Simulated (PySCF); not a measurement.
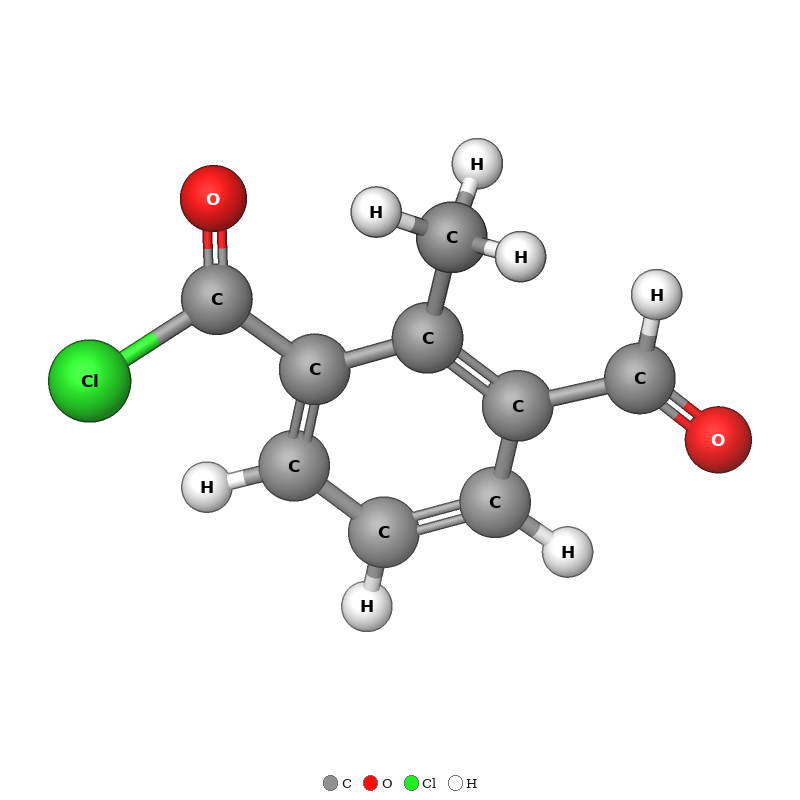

Computed geometry: GFN2-xTB optimisation. No frequency run is at hand to confirm it as a minimum. Method: PBE0/pcSseg-1, gas phase (PySCF 2.14.0).

Computed properties:

The species is C₉H₇ClO₂ (`Cc1c(C=O)cccc1C(=O)Cl`).
- dipole moment: 0.87 D
- HOMO energy (Kohn–Sham orbital): −7.87 eV
- LUMO energy (Kohn–Sham orbital): −2.52 eV
- HOMO–LUMO gap: 5.35 eV

The PBE0/pcSseg-1 NMR shielding run behind this (19 atoms in its input) needed 98 s of wall time on one thread of Arm Neoverse N1, with a peak memory of 1.2 GiB. The host was shared, so the time is rough.
